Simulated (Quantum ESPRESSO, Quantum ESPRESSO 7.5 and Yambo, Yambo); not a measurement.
# SnI2 (1T monolayer): Bethe-Salpeter spectra with Yambo

Wanted: excitons and ε₂ of SnI2 (1T monolayer), with cost.

Main program and level: Quantum ESPRESSO 7.5 and Yambo 5.3.0; PBE and many-body steps on it, plane waves.

## 1. The structure

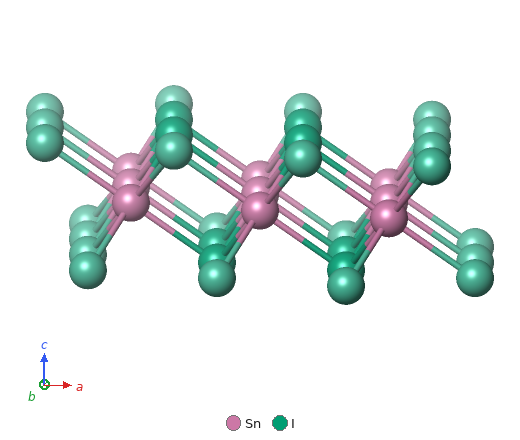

Start, viewed nearly edge on; tin pink, iodine teal. 2×2×1 cells are drawn. Some periodic images of atoms are drawn too.

The cell holds 3 atoms: 1 Sn and 2 I. Its edges and angles: a = 4.579 Å, b = 4.579 Å, c = 16.000 Å, α = 90.0°, β = 90.0°, γ = 120.0°. Vacuum lies along c.

The structure was relaxed with PBE. The runs that relaxed it are not among those shown. Spin-orbit coupling is left out unless a step names it.

## 2. Empty states on the mesh, 6×6×1 mesh, 172 bands

This step: Quantum ESPRESSO 7.5; DFT, PBE, plane waves, norm-conserving pseudopotentials.

The sums over transitions need many empty states on a uniform mesh; this step solves for them.

Contents of pw.in:

```
&control
  calculation = 'nscf'
  prefix = 'x'
  outdir = 'o'
  pseudo_dir = 'pseudo'
/
&system
  ibrav = 0
  nat = 3
  ntyp = 2
  ecutwfc = 84.0
  nbnd = 172
  force_symmorphic = .true.
/
&electrons
  conv_thr = 1e-9
  electron_maxstep = 80
  diago_full_acc = .true.
  diago_thr_init = 5e-6
/
ATOMIC_SPECIES
  Sn 118.71 Sn.upf
  I 126.9 I.upf
CELL_PARAMETERS angstrom
  4.5785709491 0.0000000002 0.0000000000
  -2.2892854747 3.9651587548 0.0000000000
  0.0000000000 0.0000000000 16.0000000000
ATOMIC_POSITIONS crystal
  Sn 0.0000000000 0.0000000000 0.5000000000
  I 0.3333333333 0.6666666667 0.6153960263
  I 0.6666666667 0.3333333333 0.3846039737
K_POINTS automatic
  6 6 1 0 0 0
```

Launch:

```bash
OMP_NUM_THREADS=1 mpirun -n 4 pw.x -nk 4 -in pw.in > pw.out
```

Output:

```text
Program PWSCF v.7.5 starts

     This program is part of the open-source Quantum ESPRESSO suite
     for quantum simulation of materials; please cite
         "P. Giannozzi et al., J. Phys.:Condens. Matter 21 395502 (2009);
         "P. Giannozzi et al., J. Phys.:Condens. Matter 29 465901 (2017);
         "P. Giannozzi et al., J. Chem. Phys. 152 154105 (2020);
     in publications or presentations arising from this work. More details at

     Atomic positions and unit cell read from directory:
     o/x.save/

     Message from routine setup:
[...]
15.6135  15.7758  16.3381  16.5247  16.6922  17.0156  17.0632  17.4949
     [... 10 further rows ...]
    32.8134  32.9962  33.0787  33.4589  33.5949  33.5997  33.9934  34.1449
    34.2204  34.3534  34.6955  34.8221

          k = 0.0000-0.5774 0.0000 ( 25470 PWs)   bands (ev):

     [... further k-points ...]

     highest occupied, lowest unoccupied level (ev):    -0.8215    1.2571

     XML data file, pseudopotentials, collected wavefunctions

=------------------------------------------------------------------------------=
   JOB DONE.
=------------------------------------------------------------------------------=
```

Run time: 2.7 min. Hardware: 4 MPI ranks of Arm Neoverse V1, shared host; peak memory 1.9 GiB; 11 min of CPU time.

Numbers from this step:

```yaml
gap: 2.079 eV
k_of_the_valence_top: 0.1667, 0.1667, 0
k_of_the_conduction_bottom: 0, 0, 0
least_direct_gap: 2.441 eV
k_points_computed: 7
lowest_point_of_the_top_converged_band_above_the_valence_top: 34.80 eV
```

On this mesh the gap is 2.079 eV.

The density comes from a self-consistent run that is not shown.

## 3. Conversion and set-up

This step: Yambo 5.3.0; conversion and set-up on PBE, plane waves, norm-conserving pseudopotentials.

The states are converted to the many-body program's format and the q mesh is built.

Launch:

```bash
(cd o/x.save; p2y > p2y.log; mv SAVE ../..); yambo > setup.log
```

Output:

```text
 Yambo, version 5.3.0

 [02] CORE Variables Setup
 =========================

  [02.01] Unit cells
  ==================

  Cell kind             :  HCP
  Atoms in the cell     :  Sn  I
  number of Sn atoms    :  1
  number of I  atoms    :  2

  List of atomic masses
  Mass of Sn    :  118.7100
  Mass of I     :  126.9000

  List of atomic coordinates    : [cc]
  Sn1       :   0.00000   0.00000  15.11781  order 1
  I1       : -0.62159E-09   4.9954       18.607      order 2
  I2       :   4.32612   2.49769  11.62874  order 3

[...]
BZ  Q-points                                      :   36

 K/Q-points units:
 rlu = crystal or reduced units; cc = cartesian coordinates; iku = interal k-units

 Q [1]          [rlu]:  0.000000  0.000000  0.000000
 Q [2]          [rlu]:  0.17825E-17  0.16667       0.0000
 Q [3]          [rlu]:  0.35651E-17  0.33333       0.0000
 Q [4]          [rlu]: -0.53476E-17 -0.50000       0.0000
 Q [5]          [rlu]:  0.166667  0.166667  0.000000
 Q [6]          [rlu]:  0.166667  0.333333  0.000000
 Q [7]          [rlu]:  0.333333  0.333333  0.000000

  [03.01] X indexes
  =================

   [03.01.01] Sigma indexes
   ========================

 [06] Game Over & Game summary
```

## 4. Screening and self-energy, 6×6×1 mesh, 172 bands, screening to 108.8 eV

Now the one-shot GW correction: screening in the RPA, then the self-energy of the levels asked for.

This step: G0W0 on PBE, plane waves, norm-conserving pseudopotentials.

Contents of gw1.in:

```
HF_and_locXC
gw0
dyson
ppa
em1d
rim_cut
rim_w
RandQpts= 3000000
RandGvec= 100 RL
CUTGeo= "slab z"
RandGvecW= 9 RL
EXXRLvcs= 84 Ry
VXCRLvcs= 336 Ry
Chimod= "HARTREE"
% BndsRnXp
 1 | 172 |
%
NGsBlkXp= 8 Ry
% LongDrXp
 1 | 1 | 0 |
%
% GbndRnge
 1 | 172 |
%
DysSolver= "n"
ExtendOut
PPAPntXp= 27.21138 eV
% QPkrange
 5 | 5 | 35 | 38 |
 1 | 1 | 35 | 38 |
%
```

Launch:

```bash
OMP_NUM_THREADS=2 mpirun -n 2 yambo -F gw1.in -J gw1 -C gw1 > gw1.log
```

Output:

```text
 Yambo, version 5.3.0

 [02] CORE Variables Setup
 =========================

  [... cell, symmetries and grids as in the set-up ...]

  [02.05] Energies & Occupations
  ==============================

  [X] === General ===
  [X] Electronic Temperature                        :  0.000000  0.000000 [eV K]
  [X] Bosonic    Temperature                        :  0.000000  0.000000 [eV K]
  [X] Finite Temperature mode                       : no
  [X] El. density                                   :  0.24787E+24 [cm-3]
[...]
QP @ state[ 1 ] b range                          :   35   38
  QP @ state[ 2 ] K range                          :   5   5
  QP @ state[ 2 ] b range                          :   35   38
  GF energies kind                                 : Perdew, Burke & Ernzerhof(X)+Perdew, Burke & Ernzerhof(C)
  GF WF`s kind                                     : Perdew, Burke & Ernzerhof(X)+Perdew, Burke & Ernzerhof(C)
  Xs energies kind                                 : Perdew, Burke & Ernzerhof(X)+Perdew, Burke & Ernzerhof(C)
  Xs WF`s kind                                     : Perdew, Burke & Ernzerhof(X)+Perdew, Burke & Ernzerhof(C)

 [14] Game Over & Game summary
```

Numbers from this step:

```yaml
g0w0_gap_on_the_points_computed: 3.358 eV
starting_gap_on_the_mesh: 2.079 eV
k_of_the_valence_top: 0.1667, 0.1667, 0
k_of_the_conduction_bottom: 0, 0, 0
least_direct_g0w0_gap_on_the_computed_points: 3.780 eV
```

The gap on the mesh goes from 2.08 eV to 3.36 eV, a correction of +1.28 eV.

The gap opens by 1.279 eV; the next steps shift the empty bands rigidly by 1.339 eV, the correction at the start's least direct gap.

## 5. Excitons

Light makes an electron and a hole together. The Bethe-Salpeter equation adds their screened attraction and their exchange, in a window of bands around the gap.

This step: Bethe-Salpeter equation on PBE with a scissors shift, plane waves, norm-conserving pseudopotentials.

Contents of bse2.in:

```
optics
bss
bse
em1s
dipoles
rim_cut
rim_w
RandQpts= 3000000
RandGvec= 100 RL
CUTGeo= "slab z"
RandGvecW= 9 RL
Chimod= "HARTREE"
BSKmod= "SEX"
BSEmod= "resonant"
BSSmod= "d"
BSENGexx= 30 Ry
BSENGBlk= 4 Ry
% BSEQptR
 1 | 1 |
%
% BSEBands
 31 | 39 |
%
% BEnRange
 0 | 6 | eV
%
% BDmRange
 0.05 | 0.05 | eV
%
BEnSteps= 121
% BLongDir
 1 | 0 | 0 |
%
% BndsRnXs
 1 | 70 |
%
NGsBlkXs= 4 Ry
% LongDrXs
 1 | 1 | 0 |
%
% KfnQP_E
 1.339 | 1.0 | 1.0 |
%
WRbsWF
FFTGvecs= 38 Ry
```

Launch:

```bash
OMP_NUM_THREADS=2 mpirun -n 2 yambo -F bse2.in -J bse2 -C bse2 > bse2.log
```

Output:

```text
 Yambo, version 5.3.0

 [02] CORE Variables Setup
 =========================

  [... cell, symmetries and grids as in the set-up ...]

  [02.05] Energies & Occupations
  ==============================

  [X] === General ===
  [X] Electronic Temperature                        :  0.000000  0.000000 [eV K]
  [X] Bosonic    Temperature                        :  0.000000  0.000000 [eV K]
  [X] Finite Temperature mode                       : no
  [X] El. density                                   :  0.24787E+24 [cm-3]
  [X] Fermi Level                                   : -0.821484 [eV]

  [X] === Gaps and Widths ===
  [X] Conduction Band Min                           :  2.078552 [eV]
  [X] Valence Band Max                              :  0.000000 [eV]
  [X] Filled Bands                                  :   36
  [X] Empty Bands                                   :   37  172
  [X] Direct Gap                                    :  2.441304 [eV]
  [X] Direct Gap localized at k                     :  1
  [X] Indirect Gap                                  :  2.078552 [eV]
  [X] Indirect Gap between kpts                     :   5   1
  [X] Last valence band width                       :  0.565941 [eV]
  [X] 1st conduction band width                     :  1.473940 [eV]

 [03] Transferred momenta grid and indexing
 ==========================================

 [BZ sampling] Q-grid is User defined and/or read from the database

 IBZ Q-points                                      :   7
 BZ  Q-points                                      :   36

 K/Q-points units:
 rlu = crystal or reduced units; cc = cartesian coordinates; iku = interal k-units

 Q [1]          [rlu]:  0.000000  0.000000  0.000000
 Q [2]          [rlu]:  0.17825E-17  0.16667       0.0000
 Q [3]          [rlu]:  0.35651E-17  0.33333       0.0000
 Q [4]          [rlu]: -0.53476E-17 -0.50000       0.0000
 Q [5]          [rlu]:  0.166667  0.166667  0.000000
 Q [6]          [rlu]:  0.166667  0.333333  0.000000
 Q [7]          [rlu]:  0.333333  0.333333  0.000000

  [03.01] X + BSE indexes
  =======================

   [03.01.01] Sigma indexes
   ========================

 [04] Coloumb potential Random Integration (RIM)
 ===============================================

 Performing RIM of v_slab

  [04.01] RIM initialization
  ==========================

  * Diagonal components only detected *

  8 x (sBL volume)        :  0.028120 [a.u.]
  sBZ random points       :  3000000
  Points outside the sBZ  :  24000829
  RL volume               :  0.126541 [a.u.]
  Integrated volume       :  0.126537 [a.u.]

  [04.02] RIM integrals
  =====================

  Gamma point sphere radius             :  0.032815 [a.u.]
  Points outside the sphere             :  2398884
  [Int_sBZ(q=0) 1/q^2]*(Vol_sBZ)^(-1/3) =:  7.410369
                                 should be <:  7.795600

  Summary of Coulomb integrals for non-metallic bands |Q|[au] RIM/Bare

  Q [1] 0.100000E-4 0.950584 * Q [2] 0.139756 0.964395
  Q [5] 0.242064 1.013996 * Q [3] 0.279511 1.016847
  Q [6] 0.369759 1.015623 * Q [4] 0.419267 1.013504
  Q [7] 0.484128 1.010954
  Non-periodic chartesian directions : none
  Optical renormalization            :  30.23562 [au]
  Polarizability dimension           : length

 [05] Coloumb potential CutOffslab
 =================================

 Cut directionsZ
 Slab Cutoff:Z
 Symmetry test passed : yes

 [06] External/Internal QP corrections
 =====================================

 [QP_apply] Action to be applied: USER defined scissor

  [06.01]  QP corrections report
  ==============================

  [K+QP] === General ===
  [K+QP] Electronic Temperature                     :  0.000000  0.000000 [eV K]
  [K+QP] Bosonic    Temperature                     :  0.000000  0.000000 [eV K]
  [K+QP] Finite Temperature mode                    : no
  [K+QP] El. density                                :  0.24787E+24 [cm-3]
  [K+QP] Fermi Level                                :  0.000000 [eV]

  [K+QP] === Gaps and Widths ===
[...]
[WARNING] [r,Vnl^pseudo] included in position and velocity dipoles.

  [WARNING] In case H contains other non local terms, these are neglected

 [08] Static Dielectric Matrix
 =============================

 [WR./bse2//ndb.em1s]------------------------------------------------------------
  Brillouin Zone Q/K grids (IBZ/BZ)                :    7   36    7   36
  RL vectors                                       :   7805 [WF]
  Coulomb cutoff potential                         : slab z
  Electronic Temperature                           :  0.000000 [K]
  Bosonic    Temperature                           :  0.000000 [K]
  Static diel. fun.  energies                      : Perdew, Burke & Ernzerhof(X)+Perdew, Burke & Ernzerhof(C)
  wavefunctions                                    : Perdew, Burke & Ernzerhof(X)+Perdew, Burke & Ernzerhof(C)
  Global Gauge                                     : length
  X matrix size                                    :  277
  X band range                                     :    1   70
  X e/h energy range                               : -1.000000 -1.000000 [eV]
  X Time ordering                                  : T
  X Hxc Kernel                                     : HARTREE
  X Drude frequency                                :  0.000000  0.000000
  X poles                                          :  100.0000 [o/o]
  RL vectors in the sum                            :   7805
  [r,Vnl] included                                 : yes
  Field direction                                  :  0.707107E-5  0.707107E-5   0.00000
  BZ energy Double Grid                            : no
  BZ energy DbGd points                            : 0
  BZ Q point size factor                           : -1.000000
  X Optical Averaged directions                    : none

 [09] Bethe Salpeter Equation driver
 ===================================

 [WARNING] Coulomb cutoff at q=0. Default/Suggested Lkind= bar

  [09.01] Bethe Salpeter Equation @q1
  ===================================

   [09.01.01] Transition pre-analysis @q1
   ======================================

   [09.01.02] Transition Groups build-up @q1
   =========================================

   [BSK] Transition groups (total):  14
   [BSK] Size (resonant):   648
   [BSK]         (total):   648
   [BSK] N. of matrices :  1

   [09.01.03] Loading Dipoles @q1
   ==============================

   [09.01.04] Independent Particles properties @q1
   ===============================================

   Optical renormalization       :  30.23562 [a.u.]
   Polarizability dimension      : length

   ==========================================================

   [BSE] Exchange components :   5423
   [BSE] Correlation components :   277  1281

    [09.01.05.01] RIM-W interpolation
    =================================

    [WARNING] RIM-W works only for 2D semiconductors with slab cutoff
    Found compatible q grid: 2D
    q_min[ 1 ]:  0.16667      0.41346E-12   0.0000     [rlu]
     0.166667  0.083333  0.000000 [iku]
    q_min[ 2 ]:  0.22525E-11  0.16667       0.0000     [rlu]
    -0.61541E-11  0.16667       0.0000     [iku]
    G-vectors :   9
    G-vectors loaded:   61
    Number of interpolated frequencies:  1

    Evaluating coefficients q = 0

    [09.01.05.02] RIM-W integrals
    =============================

    8 x (sBL volume)        :  0.028120 [a.u.]
    sBZ random points       :  3000000
    Points outside the sBZ  :  24000829
    RL volume               :  0.126541 [a.u.]
    Integrated volume       :  0.126537 [a.u.]

    [09.01.05.03] RIM integrals
    ===========================

    Comparison between head Wc = W - v averages: < Wc > [au] RIM-W/RIM

     < -Wc [Q = 1] > 0.221238E-1 0.209150E-4 * < -Wc [Q = 2] > 0.004720 0.004590
     < -Wc [Q = 3] > 0.977155E-3 0.963412E-3 * < -Wc [Q = 4] > 0.345698E-3 0.342928E-3
     < -Wc [Q = 5] > 0.001390 0.001368 * < -Wc [Q = 6] > 0.479509E-3 0.474918E-3
     < -Wc [Q = 7] > 0.229328E-3 0.227696E-3

    Comparison between head Wc = W - v averages: < Wc > [au] RIM-W/RIM

     < -Wc [G = 1,G`=0] > 0.221238E-1 0.209150E-4 * < -Wc [G = 2,G`=0] >-0.001219 0.000000
     < -Wc [G = 3,G`=0] >-0.001219 0.000000 * < -Wc [G = 4,G`=0] >-0.303214E-4  0.00000
     < -Wc [G = 5,G`=0] >-0.303469E-4  0.00000 * < -Wc [G = 6,G`=0] > 0.110208E-3  0.00000
     < -Wc [G = 7,G`=0] > 0.110235E-3  0.00000 * < -Wc [G = 8,G`=0] >-0.109636E-4  0.00000
     < -Wc [G = 9,G`=0] >-0.109641E-4  0.00000

    [09.01.05.04] Screened interaction header I/O
    =============================================

    [09.01.05.05] Main kernel loop
    ==============================

    [09.01.05.06] Wave-Function Phases
    ==================================

    [BSE] WF phases found       :  73.80952 [o/o]

   [09.01.06] BSE solver(s) @q1
   ============================

   [09.01.07] Diago Solver @q1
   ===========================

 [12] Game Over & Game summary
```

Numbers from this step:

- transitions in the window: 648
- direct gap of the transition levels: 3.780 eV
- lowest state: 2.833 eV
- first strong exciton (over a fiftieth of the strongest listed): 2.937 eV
- binding of the lowest state below the direct gap: 0.9473 eV

The lowest state lies at 2.833 eV, 0.947 eV under the direct gap.

Lines within 3 meV are set at the lowest of them, and the highest group, which the list may cut short, is left out; lines within 3 meV are set at the lowest of them, and the highest group, which the list may cut short, is left out. Exciton lines, with heights relative to the strongest:

```tsv
position (eV)	lines merged	strength, relative
2.833	1	0.0
2.899	2	0.0
2.937	2	39
2.964	1	0.0
3.016	1	0.0
3.271	2	100
3.317	1	0.0
3.354	2	0.0
3.373	2	0.0
3.394	2	0.0
3.438	1	0.0
3.450	3	0.8
3.462	2	3.1
```

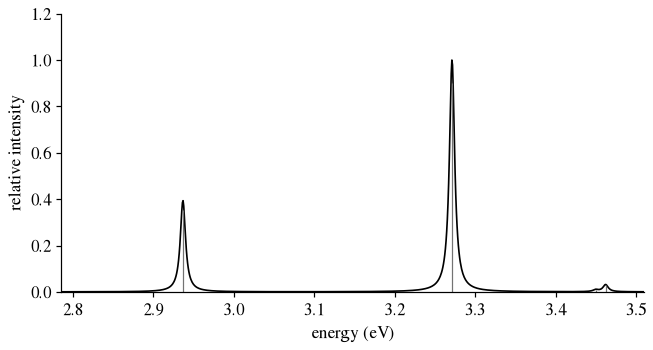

The exciton spectrum, broadened with Lorentzians of width 0.0079 eV; bars mark the lines.

The Im polarisability of the sheet has structure finer than the step of the table below, so its rows give means over 0.25 eV, whole bins alone (the curve runs from 0 to 6 eV). Peaks (eV: height): BSE 2.950: 34.0, 3.250: 74.3, 3.700: 30.3; no electron-hole interaction 3.900: 6.64, 4.350: 20.8, 4.800: 31.1, 5.150: 27.1, 5.950: 23.6.

Sheet polarisability (bohr); field along x; broadening 0.05 eV; transition window only. Limits: finite bands, cutoff and mesh; no spin-orbit coupling; exciton not shown settled in the k mesh. Im polarisability of the sheet against photon energy; means over each step:

```tsv
photon energy (eV)	BSE	no electron-hole interaction
0.25	0.0523	0.0230
0.50	0.0619	0.0256
0.75	0.0744	0.0288
1.00	0.0913	0.0326
1.25	0.115	0.0372
1.50	0.149	0.0429
1.75	0.203	0.0502
2.00	0.296	0.0594
2.25	0.480	0.0717
2.50	0.977	0.0886
2.75	5.11	0.113
3.00	18.4	0.150
3.25	41.7	0.215
3.50	13.1	0.364
3.75	21.4	1.60
4.00	7.91	3.12
4.25	5.84	7.89
4.50	8.29	17.0
4.75	3.11	18.3
5.00	3.20	18.2
5.25	1.03	17.2
5.50	0.575	8.02
5.75	0.431	9.74
```

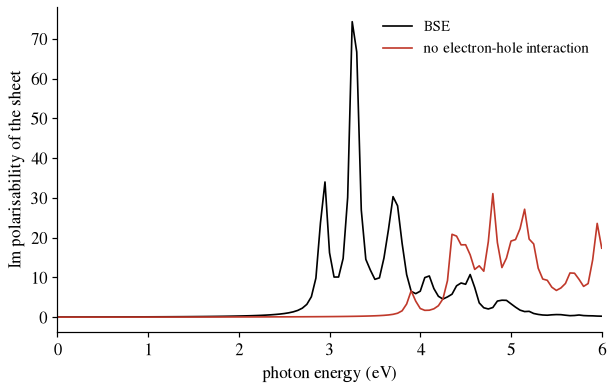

Im polarisability of the sheet against photon energy.

## 6. Results

```
excitons : lowest state 2.833 eV (not settled in the k mesh)
```

What this shows: On the 6×6×1 mesh the lowest exciton lies at 2.833 eV, 0.947 eV below the direct gap. That state is dark or weak; the first strong one lies at 2.937 eV. Bindings below are those of the lowest state. A rigid shift treats all transitions alike. In the G0W0 table the openings from the upper filled bands to the empty bands at the same k run from +1.34 to +1.69 eV (median +1.48), where the shift is +1.34 eV, so peaks stand off by such differences. Lines within a few meV of each other can be one level split by numerical noise, or distinct levels. Screening is static and electronic alone, and only transitions inside the band window count. The many-body steps are scalar-relativistic: spin-orbit coupling is not in them.

[Paths, hosts, dates, memory and timing lines, banners, echoed tables and standing remarks are left out of the program output.]

[Logs are printed without paths, hosts, clocks, repeated set-up lines and the standing remarks that a program may print on its own settings, such as how far it seeks lower states.]

[Runs of the session that timed out or met a known fault of the program may be left out.]

[Hosts, paths, dates, database ids (printed as entryN), source tags and the programs' standing remarks are cut or masked in the printed files.]
